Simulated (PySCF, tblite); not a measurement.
# C4H11BrGeO2: geometry, infrared bands and NMR shifts

Wanted: the infrared bands and NMR shifts of C4H11BrGeO2 (`CO[CH2][Ge@@]([CH3])([Br])[O]C`), by calculation.

Programs: tblite 0.8.0 and PySCF 2.14.0, with density-fitted response routines of our own. Each step states its level of theory. These are calculated values for one molecule in the gas phase, unless marked as measured. Atoms are numbered from 0 throughout.

### 1 The molecule as given

19 atoms, charge 0, multiplicity 1; geometry from: force field or distance geometry start.

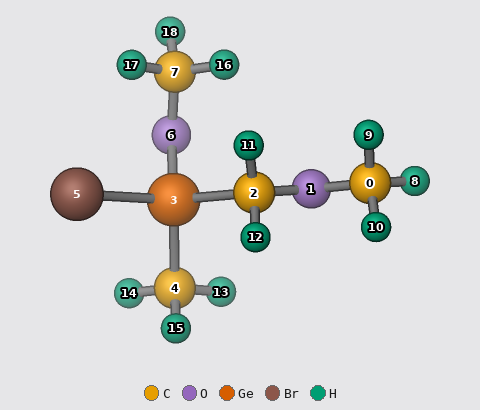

As it starts; carbon amber, oxygen purple, germanium orange, bromine brown, hydrogen teal, atoms numbered.

### 2 Geometry optimisation with GFN2-xTB

Job settings and geometry (Å):

```
{"job": {"kind": "relax", "xc": "GFN2-xTB", "basis": "xTB"}, "charge": 0, "multiplicity": 1}
C      2.500700     1.364200     0.029300
O      1.401100     0.573800    -0.392000
C      0.650400     0.204800     0.748900
Ge    -0.867000    -0.867400     0.151100
C     -0.181900    -2.567700    -0.502800
Br    -2.269900    -1.309500     1.968700
O     -1.780000    -0.056200    -1.167900
C     -2.191900     1.204500    -0.700000
H      3.094900     1.636000    -0.862600
H      2.137200     2.311600     0.504900
H      3.157400     0.809300     0.723400
H      0.233900     1.103200     1.266100
H      1.235100    -0.401800     1.466500
H      0.498500    -2.376400    -1.372300
H     -1.030500    -3.195100    -0.835700
H      0.378900    -3.079800     0.307600
H     -1.326900     1.867700    -0.510900
H     -2.837900     1.107600     0.202000
H     -2.811800     1.680300    -1.489900
```

Command:

```bash
> OMP_NUM_THREADS=1 python probes_run.py task.json out
```

This one command runs all jobs of the session in turn.

The log of the run:

```text
step      E/eV     max force
  0    -771.48532    1.261
  1    -771.60672    0.709
  2    -771.66972    0.511
  3    -771.69266    0.542
  4    -771.74187    0.495
  5    -771.77295    0.531
  6    -771.80124    0.364
  7    -771.81827    0.247
  8    -771.83153    0.241
  9    -771.84050    0.208
 10    -771.84770    0.216
 11    -771.85355    0.187
 12    -771.85895    0.185
 13    -771.86431    0.234
 14    -771.86963    0.214
 15    -771.87420    0.141
 16    -771.87772    0.144
 17    -771.88058    0.133
 18    -771.88331    0.139
 19    -771.88638    0.124
 20    -771.88996    0.157
 21    -771.89364    0.175
 22    -771.89718    0.225
 23    -771.90089    0.208
 24    -771.90478    0.159
 25    -771.90858    0.166
 26    -771.91219    0.198
 27    -771.91519    0.165
 28    -771.91743    0.118
 29    -771.91926    0.107
 30    -771.92080    0.134
 31    -771.92201    0.119
 32    -771.92292    0.061
 33    -771.92362    0.067
 34    -771.92426    0.077
 35    -771.92499    0.108
 36    -771.92581    0.099
 37    -771.92658    0.060
 38    -771.92720    0.055
 39    -771.92766    0.052
 40    -771.92804    0.063
 41    -771.92838    0.052
 42    -771.92863    0.034
 43    -771.92883    0.045
 44    -771.92906    0.051
 45    -771.92936    0.053
 46    -771.92971    0.055
 47    -771.93002    0.039
 48    -771.93025    0.029
 49    -771.93043    0.030
 50    -771.93059    0.038
 51    -771.93075    0.037
 52    -771.93088    0.023
 53    -771.93097    0.023
 54    -771.93107    0.035
 55    -771.93117    0.042
 56    -771.93129    0.038
 57    -771.93142    0.023
 58    -771.93152    0.023
 59    -771.93160    0.019
 60    -771.93166    0.021
 61    -771.93173    0.021
 62    -771.93179    0.017
 63    -771.93184    0.016
 64    -771.93187    0.016
 65    -771.93191    0.014
 66    -771.93196    0.018
 67    -771.93202    0.020
 68    -771.93209    0.018
 69    -771.93215    0.020
 70    -771.93222    0.022
 71    -771.93229    0.021
 72    -771.93237    0.019
 73    -771.93243    0.018
 74    -771.93248    0.019
 75    -771.93253    0.019
 76    -771.93259    0.016
 77    -771.93264    0.016
 78    -771.93268    0.012
 79    -771.93269    0.010
```

Step by step: (not every step is listed)

```tsv
step	energy from step 0 (eV)	largest force (eV/Å)
0	0.0000	1.2609
1	-0.1214	0.7091
2	-0.1844	0.5110
3	-0.2073	0.5421
4	-0.2565	0.4951
5	-0.2876	0.5311
6	-0.3159	0.3643
7	-0.3329	0.2474
8	-0.3462	0.2410
14	-0.3843	0.2139
20	-0.4046	0.1565
26	-0.4269	0.1976
32	-0.4376	0.0610
38	-0.4419	0.0553
44	-0.4437	0.0511
50	-0.4453	0.0380
56	-0.4460	0.0384
62	-0.4465	0.0174
68	-0.4468	0.0182
74	-0.4472	0.0194
75	-0.4472	0.0192
76	-0.4473	0.0158
77	-0.4473	0.0157
78	-0.4474	0.0121
79	-0.4474	0.0098
```

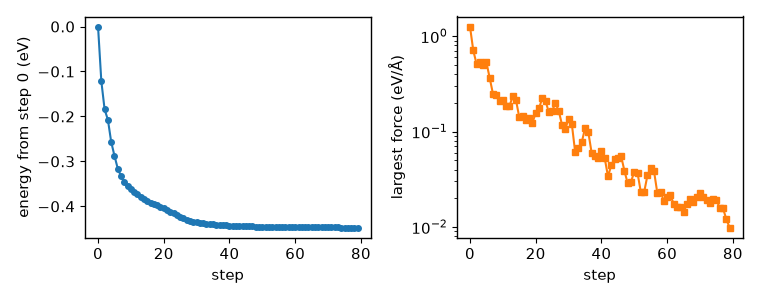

Energy and largest force along the relaxation.

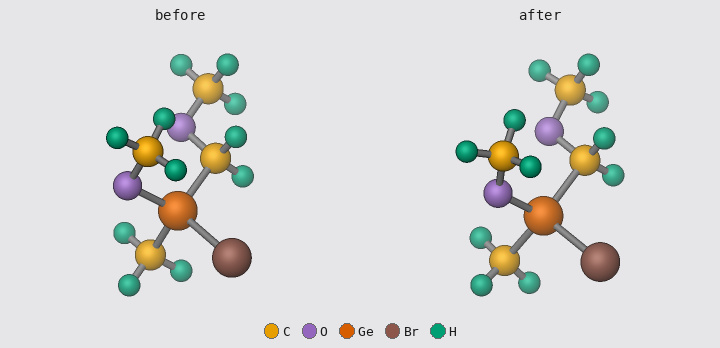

Before and after, at one scale.

Close pairs (by a distance rule), those that changed most:

```tsv
bond	before (Å)	after (Å)	change (Å)
C2–Ge3	1.952	2.021	+0.069
C4–H13	1.121	1.085	-0.036
Ge3–O6	1.798	1.762	-0.036
Ge3–C4	1.946	1.980	+0.034
C0–H9	1.121	1.097	-0.024
C4–H15	1.111	1.087	-0.024
C7–H18	1.111	1.091	-0.020
C7–H17	1.114	1.093	-0.020
```

The end geometry stands in the next job.

### 3 Vibrational analysis with GFN2-xTB

Job settings and geometry (Å):

```
{"job": {"kind": "ir", "xc": "GFN2-xTB", "basis": "xTB"}, "charge": 0, "multiplicity": 1}
C      2.568955     1.408492     0.060712
O      1.461132     0.579153    -0.188619
C      0.737410     0.261615     0.971313
Ge    -0.740598    -0.933028     0.283050
C     -0.277357    -2.620255    -0.644599
Br    -2.046921    -1.376554     2.156691
O     -1.779043    -0.112617    -0.880042
C     -2.300333     1.198183    -0.814962
H      3.049703     1.584746    -0.899110
H      2.255834     2.364811     0.496847
H      3.275986     0.922880     0.743754
H      0.338036     1.162831     1.459506
H      1.363766    -0.264798     1.703028
H      0.399939    -2.395813    -1.461641
H     -1.180562    -3.074845    -1.043014
H      0.202448    -3.314489     0.040171
H     -1.502073     1.941857    -0.760844
H     -2.965794     1.322259     0.043762
H     -2.870333     1.354822    -1.731556
```

The log of the run:

```text
mode    cm-1     km/mol
  1       8.9      1.88
  2      46.2      7.39
  3      57.3      3.18
  4      70.8      0.56
  5      75.1      1.80
  6      96.2      1.51
  7     111.6      4.07
  8     117.1      1.42
  9     145.2      5.99
 10     169.5      4.85
 11     201.3     17.91
 12     222.3      2.64
 13     269.2     18.41
 14     276.2     49.95
 15     322.0     20.58
 16     466.3     94.61
 17     554.6     25.21
 18     614.1     34.11
 19     737.4     30.08
 20     776.7    101.19
 21     790.0     67.28
 22     975.8     22.96
 23    1051.2    125.01
 24    1102.3    105.15
 25    1132.2      0.70
 26    1133.1      0.42
 27    1138.8      9.39
 28    1148.7      2.09
 29    1172.5     19.04
 30    1246.2     11.46
 31    1293.5      8.13
 32    1406.3      1.17
 33    1413.1      0.53
 34    1428.7      1.05
 35    1432.0      4.61
 36    1464.1      2.28
 37    1466.4      6.77
 38    1479.4      2.24
 39    1481.9      5.75
 40    1487.5      2.18
 41    2835.1     46.24
 42    2876.1     41.18
 43    2908.0     46.32
 44    2928.2     48.09
 45    2938.7     35.43
 46    2951.2     29.09
 47    2986.0     28.48
 48    3015.7      5.68
 49    3021.3     11.41
 50    3033.5     17.68
 51    3040.6      8.92
```

The strongest bands and the atoms that carry them (share of the mass-weighted mode):

```tsv
cm⁻¹	km/mol	atoms
276	50.0	Ge3 42 %, Br5 20 %
466	94.6	O6 62 %, Ge3 20 %
777	101.2	H13 48 %, H15 17 %, C4 16 %, H14 14 %
790	67.3	H15 31 %, H14 28 %, C4 14 %
1051	125.0	O6 50 %, C7 46 %
1102	105.2	O1 54 %, C0 25 %, C2 17 %
2908	46.3	H9 52 %, H10 40 %
2928	48.1	H10 54 %, H9 42 %
```

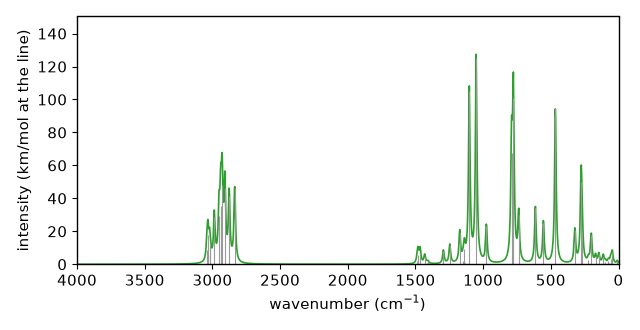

The infrared spectrum from these modes, unscaled. Lines are broadened to a width of 14 cm⁻¹ (Lorentzian).

### 4 Shielding tensors: PBE0/pcSseg-1

Settings changed since step 3:

```diff
@@ -1,2 +1,2 @@
-{"job": {"kind": "ir", "xc": "GFN2-xTB", "basis": "xTB"}, "charge": 0, "multiplicity": 1}
+{"job": {"kind": "nmr", "xc": "PBE0", "basis": "pcSseg-1"}, "charge": 0, "multiplicity": 1}
 C      2.568955     1.408492     0.060712
```

With the program's defaults for keys left out, this is: GIAO PBE0/pcSseg-1 NMR shielding, non-relativistic, gas phase.

The log of the run:

```text
coarse grid: 73024 points
cycle   1  E = -4959.0621886062  dE = -1.184e+00  |g| = 1.395e+00  |ddm| = 3.946e+00
cycle   2  E = -4958.7159848738  dE =  3.462e-01  |g| = 1.850e+00  |ddm| = 2.138e+00
cycle   3  E = -4959.2305286507  dE = -5.145e-01  |g| = 3.986e-01  |ddm| = 1.701e+00
cycle   4  E = -4959.2571663832  dE = -2.664e-02  |g| = 1.295e-01  |ddm| = 3.512e-01
cycle   5  E = -4959.2594745898  dE = -2.308e-03  |g| = 2.986e-02  |ddm| = 1.117e-01
cycle   6  E = -4959.2596052132  dE = -1.306e-04  |g| = 9.407e-03  |ddm| = 2.647e-02
cycle   7  E = -4959.2596183150  dE = -1.310e-05  |g| = 2.020e-03  |ddm| = 6.578e-03
cycle   8  E = -4959.2596189278  dE = -6.128e-07  |g| = 4.307e-04  |ddm| = 1.702e-03
final grid: 152456 points
cycle   9  E = -4959.2594933261  dE = -8.047e-08  |g| = 5.559e-04  |ddm| = 2.274e-03
cycle  10  E = -4959.2594932727  dE =  5.337e-08  |g| = 7.815e-04  |ddm| = 1.272e-03
cycle  11  E = -4959.2594933958  dE = -1.231e-07  |g| = 7.909e-05  |ddm| = 6.978e-04
cycle  12  E = -4959.2594933968  dE = -9.604e-10  |g| = 1.614e-05  |ddm| = 6.108e-05
converged SCF energy = -4959.2594933968

GIAO shielding tensors (ppm)
atom      isotropic    diamagn.    paramagn.     s11        s22        s33       span
  0 C      122.360     243.372    -121.012     90.969     91.384    184.728     93.760
  1 O      329.473     402.069     -72.596    309.006    329.640    349.772     40.766
  2 C      111.845     254.145    -142.300     69.237     89.255    177.043    107.806
  3 Ge    1232.924    2755.970   -1523.046   1152.470   1204.807   1341.496    189.026
  4 C      179.549     252.705     -73.156    165.380    176.515    196.753     31.373
  5 Br    2622.483    3125.188    -502.705   2372.119   2584.673   2910.656    538.537
  6 O      290.418     402.956    -112.538    232.561    310.143    328.551     95.990
  7 C      131.407     243.908    -112.502    102.949    105.853    185.417     82.469
  8 H       27.772      28.948      -1.176     23.510     24.814     34.992     11.482
  9 H       28.429      29.122      -0.693     24.401     26.107     34.779     10.378
 10 H       28.498      28.605      -0.107     24.499     26.033     34.962     10.463
 11 H       27.735      33.213      -5.477     24.091     29.022     30.093      6.002
 12 H       28.106      32.334      -4.228     23.978     29.376     30.964      6.987
 13 H       30.676      31.718      -1.042     25.077     28.125     38.826     13.750
 14 H       30.630      28.403       2.227     25.817     28.183     37.891     12.074
 15 H       31.135      29.181       1.954     26.130     28.369     38.907     12.777
 16 H       27.897      31.596      -3.699     22.607     26.292     34.792     12.184
 17 H       27.708      29.140      -1.432     22.662     25.955     34.508     11.846
 18 H       27.656      28.327      -0.671     22.881     24.732     35.353     12.472
```

It took 1.8 min on 1 thread of Arm Neoverse N1, shared host; peak memory 1.1 GiB.

Shifts follow as δ = σ(reference) − σ, with reference shieldings (ppm) from runs at the same level and on the same kind of geometry: ¹H TMS 31.72, ¹³C TMS 186.9, ¹⁷O H2O 336.1, ⁷³Ge GeMe4 1331, ⁷⁹Br HBr 2622. The references are single molecules in the gas phase, so shifts against H2O, NH3, PH3, H3PO4 or CFCl3 are not on the usual liquid scales and can be off by tens of ppm. Atoms listed in one row are averaged.

```tsv
atoms	environment	σ (ppm)	δ (ppm)
C2	sp3 CH2 bonded to Ge and O	111.8	75.1
C0	methyl carbon bonded to O	122.4	64.6
C7	methyl carbon bonded to O	131.4	55.5
C4	methyl carbon bonded to Ge	179.5	7.4
H11	hydrogen on an sp3 CH2 bonded to Ge and O	27.74	3.98
H16, H17, H18	hydrogen on a methyl carbon bonded to O	27.75	3.96
H12	hydrogen on an sp3 CH2 bonded to Ge and O	28.11	3.61
H8, H9, H10	hydrogen on a methyl carbon bonded to O	28.23	3.48
H13, H14, H15	hydrogen on a methyl carbon bonded to Ge	30.81	0.90
O6	oxygen bonded to C, Ge	290.4	45.7
O1	ether oxygen	329.5	6.6
Ge3	germanium bonded to 2 C, Br, O	1233	98
Br5	bromine bonded to Ge	2622	0
```

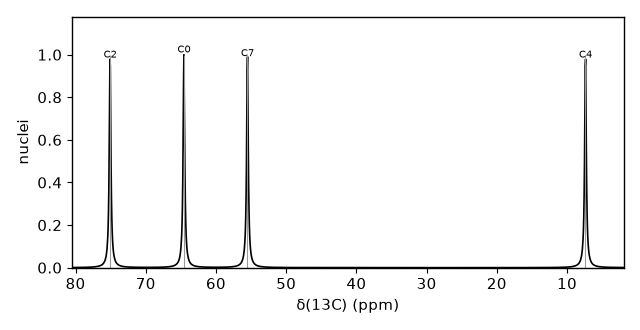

¹³C lines at the computed shifts, without couplings. Lines are broadened to a width of 0.27 ppm (Lorentzian).

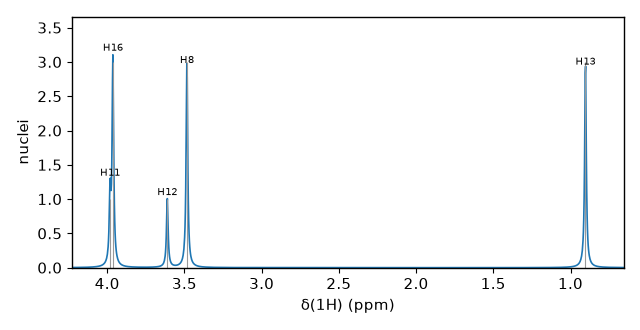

¹H lines at the computed shifts, without couplings. Lines are broadened to a width of 0.01 ppm (Lorentzian).

Charges from the same density, by scheme (e):

```tsv
atoms	Mulliken	IAO	Hirshfeld	ESP fit
C0	-0.01	-0.20	-0.04	-0.32
O1	-0.53	-0.39	-0.15	-0.13
C2	-0.24	-0.30	-0.08	-0.19
Ge3	1.14	1.08	0.46	0.47
C4	-0.53	-0.67	-0.19	-0.60
Br5	-0.42	-0.31	-0.18	-0.22
O6	-0.72	-0.60	-0.25	-0.30
C7	-0.01	-0.20	-0.04	-0.27
```

IAO charges:

C0 -0.20; O1 -0.39; C2 -0.30; Ge3 1.08; C4 -0.67; Br5 -0.31; O6 -0.60; C7 -0.20; H8 0.16; H9 0.12; H10 0.12; H11 0.13; H12 0.13; H13 0.17; H14 0.17; H15 0.16; H16 0.13; H17 0.13; H18 0.16

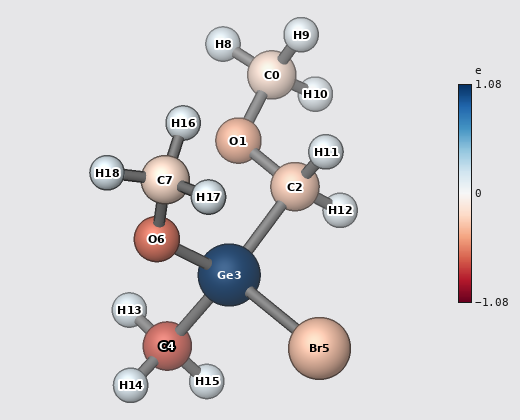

IAO charges, as colours on the atoms.

Mayer bond orders: C0–O1 0.92, O1–C2 0.90, C2–Ge3 0.87, Ge3–C4 1.03, Ge3–Br5 0.83, Ge3–O6 0.86, O6–C7 0.91.

### 5 Outcome

| quantity | value |
| --- | --- |
| strongest single infrared mode (GFN2-xTB) | 1051 cm⁻¹, 125 km/mol |
| zero-point energy (GFN2-xTB) | 90.2 kcal/mol |
| ¹³C shifts against TMS (PBE0/pcSseg-1) | 75.1, 64.6, 55.5, 7.4 ppm |
| ¹H shifts against TMS (PBE0/pcSseg-1, means over atoms taken as alike) | 3.98, 3.96, 3.61, 3.48, 0.90 ppm |
| ¹⁷O shifts against H2O (PBE0/pcSseg-1) | 45.7, 6.6 ppm |
| ⁷³Ge shifts against GeMe4 (PBE0/pcSseg-1) | 98 ppm |
| ⁷⁹Br shifts against HBr (PBE0/pcSseg-1) | 0 ppm |

In words: Relaxing lowered the energy by 0.447 eV in 79 steps; the close pair that moved most is C2–Ge3, from 1.952 to 2.021 Å. No mode is imaginary among the 51: a minimum at this level. The strongest single mode, at 1051 cm⁻¹, moves mainly O6 and C7. Unscaled tight-binding wavenumbers are off by several per cent, some by more. Its intensities can rank the bands wrongly. C2 (sp3 CH2 bonded to Ge and O) lies farthest downfield among carbon, at 75.1 ppm; deshielded by the electronegative neighbour. At PBE0/pcSseg-1: The widest tensor belongs to Br5: span 539 ppm, with a paramagnetic part of -503 ppm. Spin-orbit coupling is left out, which matters for shieldings and couplings at and beside the heavy atoms.
